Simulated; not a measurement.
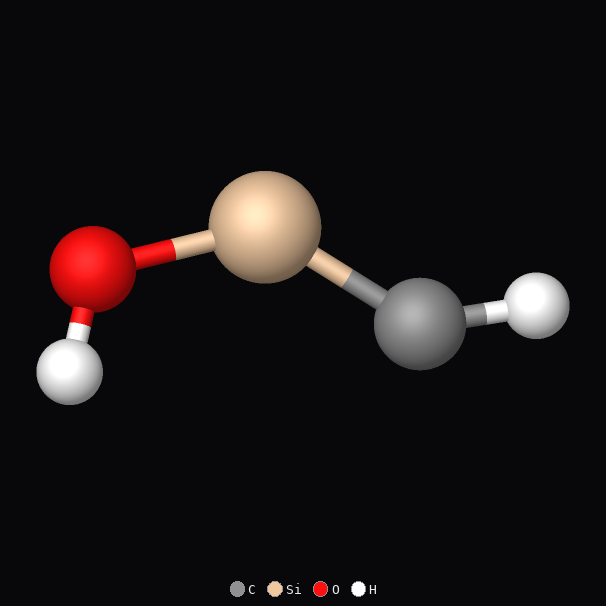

Every bond is drawn as one stick, whatever its order.

Computed geometry: PBE0-D4/def2-TZVP optimisation. No frequency run is at hand to confirm it as a minimum.

Description:

Formula CH2OSi. The point group is Cs. All atoms lie on one plane. Coordination: 1 C bent; 1 Si bent; 1 O bent.

Cost: the PBE0-D4/def2-TZVP run behind this (5 atoms in its input) needed 9 s of wall time on 2 threads of Arm Neoverse V2. The host was shared, and the program was a development build.
